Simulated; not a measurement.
Run report: TmSi2, single-point calculation

The run: single-point calculation of TmSi2 (P6/mmm, 3 atoms in the cell). Method and program: DFT PBEsol+U, spin-orbit coupling, plane waves, PAW, Ueff = 5 eV on Tm f.

The run did not end well. It belongs to a series of runs on one base structure; here: spin-orbit coupling, moments along [1, 1, 0]. Figures and captions count atoms from 1; the log counts them from 0 in places.

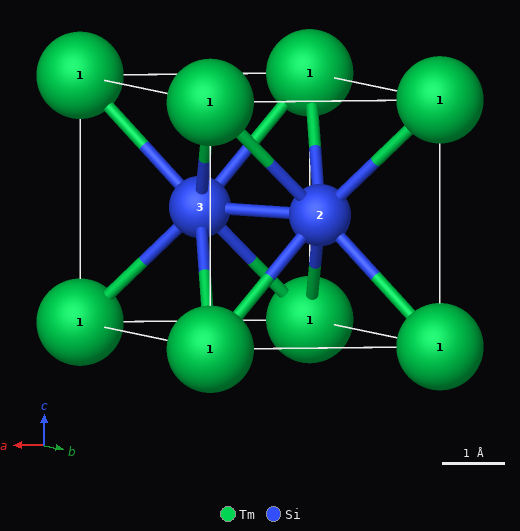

Figure 1. The structure (ball-and-stick view of the cell of the calculation, seen at an oblique angle; atoms are numbered from 1 in the order of the input). An atom can appear more than once, as a periodic image. Near neighbours in the periodic cell (some may lie outside the picture): Tm has 12 Si at 2.98 Å; Si has 3 Si at 2.17 Å and 6 Tm at 2.98 Å.

**The input**
```yaml
crystal:
  lattice:
    - [3.7663020966, 1.0e-10, 0.0]
    - [-1.8831510484, 3.2617132939, 0.0]
    - [0.0, 0.0, 4.0780090288]
  atoms:
    - { symbol: Tm, position: [0.0, 0.0, 0.0], spin: 1.17, spin_axis: [1.0, 1.0, 0.0] }
    - { symbol: Si, position: [0.3333333333, 0.6666666667, 0.5] }
    - { symbol: Si, position: [0.6666666667, 0.3333333333, 0.5] }
basis:
  ecutwfc: 420
  ecutrho_ratio: 4
kpoints:
  mp_grid: { grid: [10, 10, 8] }
hamiltonian:
  xc: pbesol
  hubbard: { sites: [{ species: Tm, l: f, u_eff: 5.0 }] }
scf:
  occupations: { method: gaussian, width: 0.05 }
  lower_state_search: "off"
  convergence: { dr2_threshold: 1.0e-09 }
output:
  forces: true
  stress: true
  eigenvalues: true
  populations: true
  hubbard: { sites: [{ species: Tm, l: f }] }
magnetization:
  noncollinear: true
  spin_orbit: true
checkpoint:
  read: start.run
  write: ck
  compress: false
  write_wavefunctions: false
  write_every: 100000
```

Machine: 4 threads of Arm Neoverse V1, 24 GiB of memory available, shared host.

Launched with:
```bash
dft run input.yaml --threads 4 --pin off --max-ram 9216MiB --backend cpu --events-out ev --progress --plain --runs-dir out
```

**What the program printed**
```
Warning: output.stress: scf.convergence.dr2_threshold = 1e-9 eV is looser than the 3e-10 eV advised for a printed stress (1e-10 eV for each atom of the cell: 3). What an SCF threshold leaves in a stress goes as its square root, and in the free energy as the threshold itself, and one threshold admits the most on a small cell: of the crystals measured, under no hybrid functional and no lock of the moments, on runs that ended without the residual-converged pass, on stresses that held no estimate of that error, the worst erred by over 100 MPa in a component at 1e-7 eV an atom and by under 5 at 1e-10. Set scf.convergence.dr2_threshold to 3e-10 eV or tighter. The threshold is an SCF's pass mark: one that does not reach it within its budget of iterations ends unconverged, or closes short of it on a stop that the run arms, and scf.convergence.dr2_threshold's page says what that costs each kind of run
Warning: checkpoint.read: spin treatment differs: saved collinear, current noncollinear; the saved charge density seeds this run and the saved magnetisation is not carried: the magnetisation starts from this deck's starting moments; the saved density holds an absolute magnetisation of 1.1e0 μB; saved orbitals, DFT+U occupations, PAW projector densities and the kinetic-energy density are not carried
Warning: checkpoint.read: this run does not keep the saved density whole: its symmetry group (2 unitary and 2 antiunitary operations, among those of the magnetic group BNS 10.46 as this input orients it) does not hold it: RMS lost 1.22e-2 e/Å³; density tolerance 1.0e-4; the SCF starts from the saved density, and no density that it builds holds that part; to read the state as it was made, give this input the starting moments and other settings that lowered the symmetry of the run that wrote it (that run's record.json, where it wrote one, keeps its input and symmetry notices), where this input takes them, or set crystal.symmetry.detect: false where this input takes that
Tm: projections on atomic orbitals take those of the free atom [Kr 4d10] 4f13 5s2 5p6 5d0 6s2, of charge +0.00 (hamiltonian.pseudopotentials.projection_atoms); the dataset's partial waves leave at most 2.3e-4 of an orbital's norm unspanned inside its sphere
Si: projections on atomic orbitals take those of the free atom [Ne] 3s2 3p2, of charge +0.00 (hamiltonian.pseudopotentials.projection_atoms); the dataset's partial waves leave at most 5.1e-12 of an orbital's norm unspanned inside its sphere
Engine: dft, aarch64-unknown-linux-gnu
Pseudopotentials: kind: paw_fr
Pseudopotential: Tm, paw_fr, valence charge 23, recommended cutoff 420 eV (normal), Tm.paw#standard-fr
Pseudopotential: Si, paw_fr, valence charge 4, recommended cutoff 420 eV (normal), Si.paw#standard-fr
Functional definition: PBEsol
  exchange = pbesol_x
  correlation = pbesol_c
Crystal: 3 atoms, lattice volume = 50.097 Å³
Basis set: ecut = 420 eV, 985 PW (Γ), exchange–correlation on 54×54×60 points (8 copies of the dense FFT grid, shifted against one another)
Bands: 40, of which v1, the nominal top of the filled ones, is band 31 counted from 1 (30 counted from 0)
Symmetry: 2 space group operations + 2 with time reversal
Magnetic group: BNS 10.46 (UNI 53), of the structure as read, at distance tolerance 3.7e-5 Å
k-points: 260 of 800 (time reversal used)
Projection manifold: j_resolved (fully-relativistic pseudo-atomic orbitals)
Non-local potential: Tm, projectors of the file, l = 0: 3, l = 1: 4, l = 2: 4, l = 3: 6
Non-local potential: Si, projectors of the file, l = 0: 2, l = 1: 4, l = 2: 4
PAW form: soft (Blöchl's): semilocal exchange-correlation on the pseudo side does not see the compensation charge
PAW frozen core: Tm, regenerated for the run's functional, and the local potential with it (the file was generated under x = pbe(κ = 0.804, μ = 0.2195149727645171), c = pbe(β = 0.06672455060314922))
PAW frozen core: Si, regenerated for the run's functional, and the local potential with it (the file was generated under x = pbe(κ = 0.804, μ = 0.2195149727645171), c = pbe(β = 0.06672455060314922))
PAW one-centre angular grid: Tm, 590 points (default); XC on 64 Gauss nodes
PAW one-centre angular grid: Si, 110 points (default); XC on 64 Gauss nodes
Initial density: the charge density (read from a saved state, or passed on in memory by this solve's first SCF, by the result behind which a high-spin start is tried, by an earlier step or by the calling program), spin-split by the starting moments, if any
Starting moments: Σ|m| = 1.17 μB on 1 of 3 sites
Initial wavefunctions: pseudopotential atomic-orbital guess
Functional: x = pbesol(κ = 0.804, μ = 0.12345679012345678), c = pbesol(β = 0.046)
SCF iter   1: F=—  HF=-14052.150716 eV  |F-HF|=—  |Δ(HF+E_count)|=         —  Δρ=9.13e-2  dr2=2.39e0  dr2_m=1.02e-1  ethr=3.10e-3  |M|=6.20e-1 ∫|m|=7.15e-1 μB  |m|>n=0.0e0 m-floor=0.0e0 τ_xc=9.3e-16 mc-row=0.0e0  β_m=0.30  ⟨swp⟩=7.6  Hψ=62988  notcnv=0  defer=70
preconditioner: auto → Kerker (q_TF=auto, 2.519 Å⁻¹)  [metal: Δε(μ)=0.000 eV  Ē_g=9.959 eV  σ=0.050 eV  W_gap=0.00  n_scr=20 (ndim 8)  ℏωp=28.3 eV  f_vac=0.000  D(μ)=8.43/eV (n_scr^D=144)]
spin=Noncollinear: Kerker preconditioning applied to the charge; magnetization (m_x, m_y, m_z) channels mix plain (no charge-response kernel on spin).
SCF iter   2: F=—  HF=-14053.271695 eV  |F-HF|=—  |Δ(HF+E_count)|=    1.12e0  Δρ=2.32e-1  dr2=2.06e1  dr2_m=5.07e0  ethr=3.10e-3  |M|=1.92e0 ∫|m|=2.00e0 μB  |m|>n=0.0e0 m-floor=0.0e0 τ_xc=4.0e-5 mc-row=0.0e0  β_m=1.00  ⟨swp⟩=5.6  Hψ=25717  notcnv=0  defer=1192
SCF iter   3: F=—  HF=-14051.800589 eV  |F-HF|=—  |Δ(HF+E_count)|=    1.47e0  Δρ=6.24e-2  dr2=1.45e0  dr2_m=7.10e-1  ethr=3.10e-3  |M|=1.37e0 ∫|m|=1.55e0 μB  |m|>n=0.0e0 m-floor=0.0e0 τ_xc=3.6e-4 mc-row=0.0e0  β_m=0.30  ⟨swp⟩=4.0  Hψ=24620  notcnv=0  defer=642
SCF iter   4: F=—  HF=-14052.745762 eV  |F-HF|=—  |Δ(HF+E_count)|=   9.45e-1  Δρ=6.81e-2  dr2=1.81e0  dr2_m=2.30e-1  ethr=3.10e-3  |M|=1.43e0 ∫|m|=1.63e0 μB  |m|>n=0.0e0 m-floor=0.0e0 τ_xc=3.9e-4 mc-row=0.0e0  β_m=1.00  ⟨swp⟩=2.0  Hψ=21508  notcnv=0  defer=641
SCF iter   5: F=—  HF=-14053.089034 eV  |F-HF|=—  |Δ(HF+E_count)|=   3.43e-1  Δρ=4.52e-2  dr2=1.74e-1  dr2_m=3.91e-1  ethr=3.10e-3  |M|=1.11e0 ∫|m|=1.30e0 μB  |m|>n=0.0e0 m-floor=0.0e0 τ_xc=3.5e-4 mc-row=0.0e0  β_m=0.30  ⟨swp⟩=3.8  Hψ=21802  notcnv=0  defer=647
SCF iter   6: F=—  HF=-14053.337876 eV  |F-HF|=—  |Δ(HF+E_count)|=   2.49e-1  Δρ=4.35e-2  dr2=4.92e-1  dr2_m=3.44e-1  ethr=5.62e-4  |M|=1.05e0 ∫|m|=1.21e0 μB  |m|>n=0.0e0 m-floor=0.0e0 τ_xc=2.9e-4 mc-row=0.0e0  β_m=0.30  ⟨swp⟩=3.0  Hψ=22988  notcnv=0  defer=726
SCF iter   7: F=—  HF=-14053.393788 eV  |F-HF|=—  |Δ(HF+E_count)|=   5.59e-2  Δρ=2.28e-2  dr2=3.07e-2  dr2_m=1.03e-1  ethr=5.62e-4  |M|=1.09e0 ∫|m|=1.25e0 μB  |m|>n=0.0e0 m-floor=0.0e0 τ_xc=2.4e-4 mc-row=0.0e0  β_m=1.00  ⟨swp⟩=4.4  Hψ=22251  notcnv=0  defer=738
SCF iter   8: F=—  HF=-14053.477590 eV  |F-HF|=—  |Δ(HF+E_count)|=   8.38e-2  Δρ=2.02e-2  dr2=1.55e-1  dr2_m=1.52e-2  ethr=9.90e-5  |M|=1.04e0 ∫|m|=1.18e0 μB  |m|>n=0.0e0 m-floor=0.0e0 τ_xc=1.7e-4 mc-row=0.0e0  β_m=0.30  ⟨swp⟩=3.1  Hψ=26649  notcnv=0  defer=734
SCF iter   9: F=—  HF=-14053.512607 eV  |F-HF|=—  |Δ(HF+E_count)|=   3.50e-2  Δρ=1.30e-2  dr2=6.48e-2  dr2_m=1.22e-2  ethr=9.90e-5  |M|=1.03e0 ∫|m|=1.17e0 μB  |m|>n=0.0e0 m-floor=0.0e0 τ_xc=1.6e-4 mc-row=0.0e0  β_m=0.30  ⟨swp⟩=3.5  Hψ=19962  notcnv=0  defer=736
Mixer restart at iter 9: flushing history
spin-set hold released at iteration 9 (site moments contracting): the magnetisation degrees of freedom join the quasi-Newton model from the next iteration; the mixer history was flushed
SCF iter  10: F=—  HF=-14053.539564 eV  |F-HF|=—  |Δ(HF+E_count)|=   2.70e-2  Δρ=6.11e-3  dr2=1.00e-2  dr2_m=2.59e-3  ethr=9.90e-5  |M|=1.04e0 ∫|m|=1.19e0 μB  |m|>n=0.0e0 m-floor=0.0e0 τ_xc=1.7e-4 mc-row=0.0e0  β_m=0.34  ⟨swp⟩=3.6  Hψ=23539  notcnv=0  defer=798
SCF iter  11: F=—  HF=-14053.565258 eV  |F-HF|=—  |Δ(HF+E_count)|=   2.57e-2  Δρ=1.26e-2  dr2=6.17e-2  dr2_m=1.43e-2  ethr=3.23e-5  |M|=1.01e0 ∫|m|=1.13e0 μB  |m|>n=0.0e0 m-floor=0.0e0 τ_xc=1.8e-4 mc-row=0.0e0  β_m=0.11  ⟨swp⟩=3.4  Hψ=24058  notcnv=0  defer=801
SCF iter  12: F=—  HF=-14053.589574 eV  |F-HF|=—  |Δ(HF+E_count)|=   2.43e-2  Δρ=5.71e-3  dr2=1.13e-3  dr2_m=6.98e-3  ethr=3.23e-5  |M|=1.01e0 ∫|m|=1.13e0 μB  |m|>n=0.0e0 m-floor=0.0e0 τ_xc=2.0e-4 mc-row=0.0e0  β_m=0.74  ⟨swp⟩=3.1  Hψ=23741  notcnv=0  defer=799
SCF iter  13: F=—  HF=-14053.609844 eV  |F-HF|=—  |Δ(HF+E_count)|=   2.03e-2  Δρ=9.33e-3  dr2=3.25e-2  dr2_m=1.46e-2  ethr=3.65e-6  |M|=9.92e-1 ∫|m|=1.10e0 μB  |m|>n=0.0e0 m-floor=0.0e0 τ_xc=2.2e-4 mc-row=0.0e0  β_m=0.87  ⟨swp⟩=3.0  Hψ=26300  notcnv=0  defer=793
SCF iter  14: F=—  HF=-14053.596437 eV  |F-HF|=—  |Δ(HF+E_count)|=   1.34e-2  Δρ=7.57e-3  dr2=2.02e-2  dr2_m=1.22e-2  ethr=3.65e-6  |M|=1.00e0 ∫|m|=1.12e0 μB  |m|>n=0.0e0 m-floor=0.0e0 τ_xc=2.2e-4 mc-row=0.0e0  β_m=0.70  ⟨swp⟩=2.2  Hψ=19085  notcnv=0  defer=793
SCF iter  15: F=—  HF=-14053.634131 eV  |F-HF|=—  |Δ(HF+E_count)|=   3.77e-2  Δρ=1.04e-2  dr2=3.58e-2  dr2_m=1.68e-2  ethr=3.65e-6  |M|=9.78e-1 ∫|m|=1.10e0 μB  |m|>n=0.0e0 m-floor=0.0e0 τ_xc=2.7e-4 mc-row=0.0e0  β_m=0.97  ⟨swp⟩=2.5  Hψ=22628  notcnv=0  defer=786
SCF iter  16: F=—  HF=-14053.676754 eV  |F-HF|=—  |Δ(HF+E_count)|=   4.26e-2  Δρ=1.23e-2  dr2=4.99e-2  dr2_m=2.09e-2  ethr=3.65e-6  |M|=9.48e-1 ∫|m|=1.07e0 μB  |m|>n=0.0e0 m-floor=0.0e0 τ_xc=3.1e-4 mc-row=0.0e0  β_m=0.16  ⟨swp⟩=2.9  Hψ=21775  notcnv=0  defer=787
SCF iter  17: F=—  HF=-14053.651282 eV  |F-HF|=—  |Δ(HF+E_count)|=   2.55e-2  Δρ=7.18e-3  dr2=8.34e-3  dr2_m=9.72e-3  ethr=3.65e-6  |M|=9.60e-1 ∫|m|=1.09e0 μB  |m|>n=0.0e0 m-floor=0.0e0 τ_xc=3.0e-4 mc-row=0.0e0  β_m=0.82  ⟨swp⟩=4.1  Hψ=27077  notcnv=0  defer=787
SCF iter  18: F=—  HF=-14053.582253 eV  |F-HF|=—  |Δ(HF+E_count)|=   6.90e-2  Δρ=8.58e-3  dr2=2.31e-2  dr2_m=7.01e-3  ethr=3.65e-6  |M|=9.77e-1 ∫|m|=1.11e0 μB  |m|>n=0.0e0 m-floor=0.0e0 τ_xc=2.5e-4 mc-row=0.0e0  β_m=0.55  ⟨swp⟩=3.7  Hψ=29160  notcnv=0  defer=760
SCF iter  19: F=—  HF=-14053.656886 eV  |F-HF|=—  |Δ(HF+E_count)|=   7.46e-2  Δρ=5.45e-3  dr2=2.70e-3  dr2_m=6.42e-3  ethr=3.65e-6  |M|=9.43e-1 ∫|m|=1.07e0 μB  |m|>n=0.0e0 m-floor=0.0e0 τ_xc=3.0e-4 mc-row=0.0e0  β_m=0.96  ⟨swp⟩=3.8  Hψ=29918  notcnv=0  defer=786
SCF iter  20: F=—  HF=-14053.711984 eV  |F-HF|=—  |Δ(HF+E_count)|=   5.51e-2  Δρ=9.38e-3  dr2=3.09e-3  dr2_m=1.47e-2  ethr=3.65e-6  |M|=9.13e-1 ∫|m|=1.04e0 μB  |m|>n=0.0e0 m-floor=0.0e0 τ_xc=3.4e-4 mc-row=0.0e0  β_m=0.15  ⟨swp⟩=2.7  Hψ=23571  notcnv=0  defer=797
SCF iter  21: F=—  HF=-14053.717680 eV  |F-HF|=—  |Δ(HF+E_count)|=   5.70e-3  Δρ=9.15e-3  dr2=2.05e-3  dr2_m=1.65e-2  ethr=3.65e-6  |M|=8.92e-1 ∫|m|=1.02e0 μB  |m|>n=0.0e0 m-floor=0.0e0 τ_xc=3.7e-4 mc-row=0.0e0  β_m=0.92  ⟨swp⟩=4.2  Hψ=25399  notcnv=0  defer=800
SCF iter  22: F=—  HF=-14053.775845 eV  |F-HF|=—  |Δ(HF+E_count)|=   5.82e-2  Δρ=1.18e-2  dr2=2.21e-2  dr2_m=2.24e-2  ethr=3.65e-6  |M|=8.39e-1 ∫|m|=9.73e-1 μB  |m|>n=0.0e0 m-floor=0.0e0 τ_xc=4.2e-4 mc-row=0.0e0  β_m=0.96  ⟨swp⟩=4.0  Hψ=28585  notcnv=0  defer=795
SCF iter  23: F=—  HF=-14053.737082 eV  |F-HF|=—  |Δ(HF+E_count)|=   3.88e-2  Δρ=1.55e-2  dr2=8.41e-2  dr2_m=1.64e-2  ethr=3.65e-6  |M|=8.97e-1 ∫|m|=1.01e0 μB  |m|>n=0.0e0 m-floor=0.0e0 τ_xc=3.5e-4 mc-row=0.0e0  β_m=0.11  ⟨swp⟩=3.1  Hψ=30542  notcnv=0  defer=790
SCF iter  24: F=—  HF=-14053.785856 eV  |F-HF|=—  |Δ(HF+E_count)|=   4.88e-2  Δρ=9.63e-3  dr2=1.26e-3  dr2_m=1.26e-2  ethr=3.65e-6  |M|=8.41e-1 ∫|m|=9.81e-1 μB  |m|>n=0.0e0 m-floor=0.0e0 τ_xc=4.4e-4 mc-row=0.0e0  β_m=0.24  ⟨swp⟩=4.4  Hψ=32548  notcnv=0  defer=793
SCF iter  25: F=—  HF=-14053.851481 eV  |F-HF|=—  |Δ(HF+E_count)|=   6.56e-2  Δρ=1.16e-2  dr2=4.40e-3  dr2_m=1.99e-2  ethr=3.65e-6  |M|=7.59e-1 ∫|m|=9.18e-1 μB  |m|>n=0.0e0 m-floor=0.0e0 τ_xc=5.1e-4 mc-row=0.0e0  β_m=1.00  ⟨swp⟩=3.2  Hψ=31136  notcnv=0  defer=825
SCF iter  26: F=—  HF=-14053.672244 eV  |F-HF|=—  |Δ(HF+E_count)|=   1.79e-1  Δρ=1.47e-2  dr2=7.42e-2  dr2_m=3.10e-2  ethr=3.65e-6  |M|=9.55e-1 ∫|m|=1.06e0 μB  |m|>n=0.0e0 m-floor=0.0e0 τ_xc=2.9e-4 mc-row=0.0e0  β_m=0.12  ⟨swp⟩=5.8  Hψ=45073  notcnv=0  defer=819
SCF iter  27: F=—  HF=-14053.694924 eV  |F-HF|=—  |Δ(HF+E_count)|=   2.27e-2  Δρ=3.65e-3  dr2=5.55e-4  dr2_m=2.56e-3  ethr=3.65e-6  |M|=8.94e-1 ∫|m|=1.03e0 μB  |m|>n=0.0e0 m-floor=0.0e0 τ_xc=3.6e-4 mc-row=0.0e0  β_m=1.00  ⟨swp⟩=3.5  Hψ=32871  notcnv=0  defer=784
SCF iter  28: F=—  HF=-14053.803406 eV  |F-HF|=—  |Δ(HF+E_count)|=   1.08e-1  Δρ=1.13e-2  dr2=1.68e-2  dr2_m=2.21e-2  ethr=1.79e-6  |M|=8.12e-1 ∫|m|=9.48e-1 μB  |m|>n=0.0e0 m-floor=0.0e0 τ_xc=4.7e-4 mc-row=0.0e0  β_m=0.89  ⟨swp⟩=4.0  Hψ=30707  notcnv=0  defer=786
SCF iter  29: F=—  HF=-14053.905072 eV  |F-HF|=—  |Δ(HF+E_count)|=   1.02e-1  Δρ=1.66e-2  dr2=9.62e-2  dr2_m=3.16e-2  ethr=1.79e-6  |M|=5.45e-1 ∫|m|=7.03e-1 μB  |m|>n=0.0e0 m-floor=0.0e0 τ_xc=8.5e-4 mc-row=0.0e0  β_m=0.46  ⟨swp⟩=6.1  Hψ=45375  notcnv=0  defer=920  recentre
SCF iter  30: F=—  HF=-14053.953048 eV  |F-HF|=—  |Δ(HF+E_count)|=   4.80e-2  Δρ=9.03e-3  dr2=9.29e-3  dr2_m=1.86e-2  ethr=1.79e-6  |M|=5.87e-1 ∫|m|=7.56e-1 μB  |m|>n=0.0e0 m-floor=0.0e0 τ_xc=6.6e-4 mc-row=0.0e0  β_m=0.90  ⟨swp⟩=3.9  Hψ=33544  notcnv=0  defer=852
SCF iter  31: F=—  HF=-14053.936799 eV  |F-HF|=—  |Δ(HF+E_count)|=   1.62e-2  Δρ=1.63e-2  dr2=2.61e-2  dr2_m=4.99e-2  ethr=1.79e-6  |M|=4.79e-1 ∫|m|=6.64e-1 μB  |m|>n=0.0e0 m-floor=0.0e0 τ_xc=8.1e-4 mc-row=0.0e0  β_m=0.95  ⟨swp⟩=5.3  Hψ=39414  notcnv=0  defer=855  recentre
SCF iter  32: F=—  HF=-14053.977940 eV  |F-HF|=—  |Δ(HF+E_count)|=   4.11e-2  Δρ=1.11e-2  dr2=2.19e-2  dr2_m=1.89e-2  ethr=1.79e-6  |M|=4.32e-1 ∫|m|=6.19e-1 μB  |m|>n=0.0e0 m-floor=0.0e0 τ_xc=7.5e-4 mc-row=0.0e0  β_m=0.98  ⟨swp⟩=4.5  Hψ=35728  notcnv=0  defer=871
SCF iter  33: F=—  HF=-14053.972862 eV  |F-HF|=—  |Δ(HF+E_count)|=   5.08e-3  Δρ=7.61e-3  dr2=1.48e-3  dr2_m=1.31e-2  ethr=1.79e-6  |M|=5.54e-1 ∫|m|=7.24e-1 μB  |m|>n=0.0e0 m-floor=0.0e0 τ_xc=7.2e-4 mc-row=0.0e0  β_m=0.99  ⟨swp⟩=4.7  Hψ=35838  notcnv=0  defer=904
SCF iter  34: F=—  HF=-14053.926000 eV  |F-HF|=—  |Δ(HF+E_count)|=   4.69e-2  Δρ=8.75e-3  dr2=4.92e-3  dr2_m=1.08e-2  ethr=1.79e-6  |M|=6.58e-1 ∫|m|=8.18e-1 μB  |m|>n=0.0e0 m-floor=0.0e0 τ_xc=5.8e-4 mc-row=0.0e0  β_m=0.82  ⟨swp⟩=5.3  Hψ=40604  notcnv=0  defer=893
SCF iter  35: F=—  HF=-14053.983246 eV  |F-HF|=—  |Δ(HF+E_count)|=   5.72e-2  Δρ=5.41e-3  dr2=1.46e-3  dr2_m=3.96e-3  ethr=1.79e-6  |M|=5.55e-1 ∫|m|=7.29e-1 μB  |m|>n=0.0e0 m-floor=0.0e0 τ_xc=6.7e-4 mc-row=0.0e0  β_m=0.52  ⟨swp⟩=4.4  Hψ=36435  notcnv=0  defer=875
```

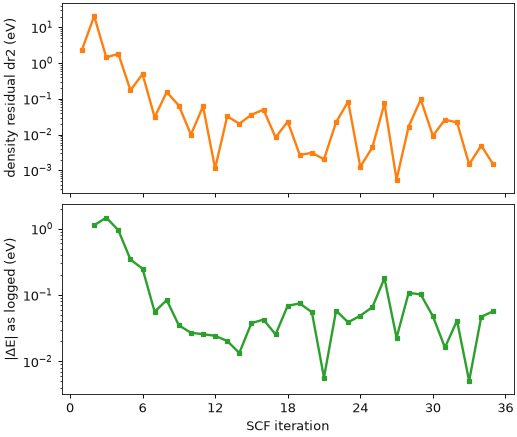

Figure 2. Convergence of the self-consistent field: density residual dr2 and size of the energy change against the SCF iteration. The run ended after 35 iterations.

```
Error: SIGTERM received: cancelled by the caller after 35 completed SCF iterations
```

**What the run reported**

```csv
quantity,value
outcome,stopped at the time limit
space group (tolerance 0.01 Å),P6/mmm (191)
wall time,3.7 min (CPU time 15 min)
peak memory,1.7 GiB
```

The run was cut off by its time limit, so the output is incomplete. The program warns: the SCF threshold is looser than advised for the printed stress.
